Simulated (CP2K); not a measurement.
**triplet [SiCl3]+ at 3 levels**

Wanted: a comparison of 3 runs (UB3LYP/6-31G*, PM3, GFN1-xTB) of triplet [SiCl3]+. 

The calculation is run with CP2K 2026.2.

4 further runs of the same task are left out: 1 that didn't finish, 3 set aside as unsound or not needed. Runs told in other sessions of the task aren't counted.

## Step 1: The system as given

[SiCl3]+: 4 atoms, total charge +1, spin state triplet. SMILES of the parent species: `Cl[Si+](Cl)Cl`. The coordinates come from a PBE0-D4/def2-TZVP relaxation. That shape belongs to the parent species and isn't relaxed for this state.

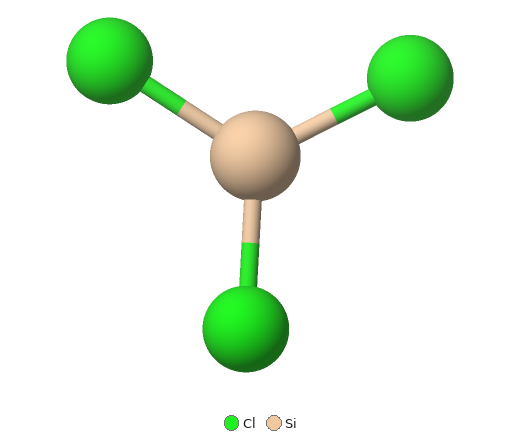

The structure, seen from a chosen angle (chlorine green, silicon light orange).

## Step 2: A single-point energy at UB3LYP/6-31G(d) (spherical functions) (run 1)

Contents of job.inp:

```
&FORCE_EVAL
    METHOD QS
    &DFT
        BASIS_SET_FILE_NAME ./6_31gs.basis
        POTENTIAL_FILE_NAME POTENTIAL
        CHARGE 1
        MULTIPLICITY 3
        UNRESTRICTED_KOHN_SHAM T
        &QS
            METHOD GAPW
            EPS_DEFAULT 1.0E-10
        &END QS
        &MGRID
            CUTOFF 280
            REL_CUTOFF 50
            NGRIDS 4
        &END MGRID
        &POISSON
            PERIODIC NONE
            POISSON_SOLVER MULTIPOLE
        &END POISSON
        &SCF
            SCF_GUESS ATOMIC
            EPS_SCF 1.0E-06
            MAX_SCF 60
            ADDED_MOS 3
            &DIAGONALIZATION
                ALGORITHM STANDARD
            &END DIAGONALIZATION
            &MIXING
                METHOD DIRECT_P_MIXING
                ALPHA 0.4
            &END MIXING
        &END SCF
        &XC
            &XC_FUNCTIONAL
                &HYB_GGA_XC_B3LYP
                &END HYB_GGA_XC_B3LYP
            &END XC_FUNCTIONAL
            &HF
                FRACTION 0.2
                &SCREENING
                    EPS_SCHWARZ 1.0E-10
                &END SCREENING
                &MEMORY
                    MAX_MEMORY 1050
                &END MEMORY
            &END HF
        &END XC
        &PRINT
            &MOMENTS
                PERIODIC F
                REFERENCE COM
                MAX_MOMENT 1
            &END MOMENTS
            &MO ON
                ENERGIES T
                OCCUPATION_NUMBERS T
                NDIGITS 6
                &EACH
                    QS_SCF 0
                &END EACH
                ADD_LAST NUMERIC
            &END MO
            &LOWDIN ON
            &END LOWDIN
            &HIRSHFELD OFF
            &END HIRSHFELD
        &END PRINT
    &END DFT
    &SUBSYS
        &CELL
            ABC 10.3 9 9.4
            PERIODIC NONE
        &END CELL
        &COORD
            Cl     3.486000     3.566500     5.915600
            Si     5.042000     4.188700     4.924600
            Cl     6.814000     3.519200     5.374200
            Cl     4.826000     5.480800     3.484400
        &END COORD
        &KIND Cl
            BASIS_SET 6-31Gs
            POTENTIAL ALL
            LEBEDEV_GRID 194
            RADIAL_GRID 100
        &END KIND
        &KIND Si
            BASIS_SET 6-31Gs
            POTENTIAL ALL
            LEBEDEV_GRID 194
            RADIAL_GRID 100
        &END KIND
    &END SUBSYS
&END FORCE_EVAL

&GLOBAL
    PROJECT_NAME job
    RUN_TYPE ENERGY
    PRINT_LEVEL MEDIUM
&END GLOBAL
```

Started as:

```bash
$ OMP_NUM_THREADS=1 cp2k.psmp -i job.inp -o job.out
```

Output:

```text
CP2K| version string:                                       CP2K version 2026.2
[...]
 GLOBAL| Method name                                                        CP2K
[...]
 GLOBAL| Run type                                                         ENERGY
[...]
 DFT| Spin unrestricted (spin-polarized) Kohn-Sham calculation               UKS
 DFT| Multiplicity                                                             3
[...]
 DFT| Charge                                                                   1
[...]
 FUNCTIONAL| HYB_GGA_XC_B3LYP:
[...]
 QS| Method:                                                                GAPW
[...]
 QS| Density cutoff [a.u.]:                                                140.0
[...]
 QS| Relative density cutoff [a.u.]:                                        25.0
[...]
                             - Atoms:                                          4
[...]
                             - Spherical basis functions:                     72
[...]
 Number of electrons:                                                         33
[...]
     1 P_Mix/Diag. 0.40E+00    5.5     0.49001647     -1655.6589627818 -1.66E+03
[...]
    42 DIIS/Diag.  0.17E-06    2.1     0.00000040     -1669.6633369651  9.09E-13
  *** SCF run converged in    42 steps ***
[...]
  Overlap energy of the core charge distribution:               0.00000018462882
  Self energy of the core charge distribution:               -722.18768643485532
  Core Hamiltonian energy:                                   -958.49301677094127
  Hartree energy:                                             116.52542204734499
  Exchange-correlation energy:                                -13.15914367875355
  Hartree-Fock Exchange energy:                               -20.55638283711736
[...]
 ENERGY| Total FORCE_EVAL ( QS ) energy [hartree]          -1669.663336965138797
[...]
```

Run time: 95 s. Hardware: 1 thread of Arm Neoverse V2, shared host; peak memory 0.65 GiB.

## Step 3: A single-point energy at PM3 (run 2)

Contents of molecule.pdb:

```
HETATM    1 Cl   MOL A   1      -1.556  -0.622   0.991  1.00  0.00          CL
HETATM    2 Si   MOL A   1       0.000   0.000   0.000  1.00  0.00          SI
HETATM    3 Cl   MOL A   1       1.772  -0.670   0.450  1.00  0.00          CL
HETATM    4 Cl   MOL A   1      -0.216   1.292  -1.440  1.00  0.00          CL
END
```

Contents of job.inp:

```
&GLOBAL
  PROJECT_NAME job
  RUN_TYPE ENERGY
  PRINT_LEVEL MEDIUM
&END GLOBAL

&FORCE_EVAL
  METHOD QS
  &DFT
    CHARGE 1
    MULTIPLICITY 3
    SPIN_POLARIZED T
    &QS
      METHOD PM3
      EPS_DEFAULT 1.0E-10
      &SE
        &COULOMB
          CUTOFF [angstrom] 50
          RC_RANGE [angstrom] 0
        &END COULOMB
        &EXCHANGE
          CUTOFF [angstrom] 50
          RC_RANGE [angstrom] 0
        &END EXCHANGE
      &END SE
    &END QS
    &POISSON
      PERIODIC NONE
      POISSON_SOLVER ANALYTIC
    &END POISSON
    &SCF
      SCF_GUESS ATOMIC
      EPS_SCF 1.0E-07
      MAX_SCF 40
      &OT
        MINIMIZER CG
        PRECONDITIONER FULL_SINGLE_INVERSE
      &END OT
      &OUTER_SCF
        EPS_SCF 1.0E-07
        MAX_SCF 10
      &END OUTER_SCF
    &END SCF
    &PRINT
      &MOMENTS
        PERIODIC F
        REFERENCE COM
        MAX_MOMENT 1
      &END MOMENTS
      &MO_CUBES
        NLUMO 3
        NHOMO -1
        WRITE_CUBE F
      &END MO_CUBES
      &HIRSHFELD OFF
      &END HIRSHFELD
    &END PRINT
  &END DFT
  &SUBSYS
    &CELL
      ABC 11.3 10 10.4
      PERIODIC NONE
    &END CELL
    &TOPOLOGY
      COORD_FILE_NAME molecule.pdb
      COORD_FILE_FORMAT PDB
      CONN_FILE_FORMAT OFF
      &CENTER_COORDINATES
      &END CENTER_COORDINATES
    &END TOPOLOGY
  &END SUBSYS
&END FORCE_EVAL
```

Started as:

```bash
$ OMP_NUM_THREADS=1 cp2k.psmp -i job.inp > job.out 2>&1
```

Output:

```text
CP2K| version string:                                       CP2K version 2026.2
[...]
 GLOBAL| Method name                                                        CP2K
[...]
 GLOBAL| Run type                                                         ENERGY
[...]
                             - Atoms:                                          4
[...]
                             - Spherical basis functions:                     16
[...]
 Number of electrons:                                                         13
[...]
     1 OT CG       0.80E-01    0.0     0.28438518       -33.8465423420 -3.38E+01
[...]
    26 OT CG       0.15E+00    0.0     0.00000010       -37.3008242306 -1.33E-12
  *** SCF run converged in    26 steps ***
  Core-core repulsion energy [eV]:                           1066.20266831490358
  Core Hamiltonian energy [eV]:                             -1501.72814849493011
  Two-electron integral energy [eV]:                        -1158.96313224929077
  Electronic energy [eV]:                                   -2081.20971461957515
  Total energy [eV]:                                        -1015.00704630467192
  Atomic reference energy [eV]:                              1021.84466873300369
  Heat of formation [kcal/mol]:                               157.67933155791434
[...]
 SE_DIPOLE| Moment [Debye]          3.17712996       1.26874820      -2.02127012
 SE_DIPOLE| Derivative [a.u.]       0.00000000       0.00000000       0.00000000
 *** WARNING in qs_scf_post_se.F:140 :: Printing of MO cube files not ***
 *** implemented for Semi-Empirical method.                           ***
 ENERGY| Total FORCE_EVAL ( QS ) energy [hartree]            -37.300824230595559
[...]
```

Wall time 1.6 s (1 thread of Arm Neoverse V2, shared host).

## Step 4: A single-point energy at GFN1-xTB (run 3)

Contents of molecule.inp:

```
&GLOBAL
  PROJECT_NAME molecule
  RUN_TYPE ENERGY
  PRINT_LEVEL MEDIUM
&END GLOBAL

&FORCE_EVAL
  METHOD QS
  &DFT
    CHARGE 1
    MULTIPLICITY 3
    UKS T
    &QS
      METHOD XTB
      EPS_DEFAULT 1.0E-10
      &XTB
        GFN_TYPE 1
        CHECK_ATOMIC_CHARGES F
      &END XTB
    &END QS
    &POISSON
      PERIODIC NONE
      POISSON_SOLVER ANALYTIC
    &END POISSON
    ! self-consistent field
    &SCF
      SCF_GUESS ATOMIC
      EPS_SCF 1.0E-07
      MAX_SCF 150
      ADDED_MOS 4
      &DIAGONALIZATION
        ALGORITHM STANDARD
      &END DIAGONALIZATION
      &MIXING
        METHOD BROYDEN_MIXING
        ALPHA 0.3
        NBUFFER 8
      &END MIXING
    &END SCF
    ! extra output
    &PRINT
      &MOMENTS
        PERIODIC F
        REFERENCE COM
        MAX_MOMENT 1
      &END MOMENTS
      &MO ON
        ENERGIES T
        OCCUPATION_NUMBERS T
        NDIGITS 6
        &EACH
          QS_SCF 0
        &END EACH
        ADD_LAST NUMERIC
      &END MO
      &HIRSHFELD OFF
      &END HIRSHFELD
    &END PRINT
  &END DFT
  ! atoms, cell and kinds
  &SUBSYS
    ! vacuum box
    &CELL
      ABC 15.3 14 14.4
      PERIODIC NONE
    &END CELL
    &COORD
      Cl     5.986000     6.066500     8.415600
      Si     7.542000     6.688700     7.424600
      Cl     9.314000     6.019200     7.874200
      Cl     7.326000     7.980800     5.984400
    &END COORD
  &END SUBSYS
&END FORCE_EVAL
```

Started as:

```bash
$ OMP_NUM_THREADS=1 cp2k.psmp molecule.inp > molecule.out
```

Output:

```text
CP2K| version string:                                       CP2K version 2026.2
[...]
 GLOBAL| Method name                                                        CP2K
[...]
 GLOBAL| Run type                                                         ENERGY
[...]
                             - Atoms:                                          4
[...]
                             - Spherical basis functions:                     36
[...]
 Number of electrons:                                                         13
[...]
     1 NoMix/Diag. 0.30E+00    0.0     0.07025200       -14.1422615528 -1.41E+01
[...]
    41 Broy./Diag. 0.30E+00    0.0     0.00000007       -14.1463510267  1.48E-08
  *** SCF run converged in    41 steps ***
[...]
 TB_DIPOLE| Moment [Debye]         -0.00008400      -0.00013690      -0.00009245
 TB_DIPOLE| Derivative [a.u.]       0.00000000       0.00000000       0.00000000
[...]
 ENERGY| Total FORCE_EVAL ( QS ) energy [hartree]            -14.146351026743577
[...]
```

Wall time 0.34 s (1 thread of Arm Neoverse V2, shared host).

## Step 5: The series

```csv
run,level,scheme,SCF convergence threshold,energy (Eh),HOMO energy (eV),wall time
1,UB3LYP/6-31G* (spherical functions),GAPW,1e-06,-1669.663337,-9.70,95 s
2,PM3,–,1e-07,-37.300824,–,1.6 s
3,GFN1-xTB,–,1e-07,-14.146351,-11.53,0.34 s
```

## Step 6: Summary of results

```
                                 quantity         value
                      run 3: total energy  -14.14635 Eh
run 3: HOMO energy (highest over α and β)     -11.53 eV
                 run 3: dispersion energy  -5.75 kJ/mol
```

Force-field and semi-empirical energies have zeros of their own, so their totals don't compare. All runs together took 96 s, the longest 95 s.
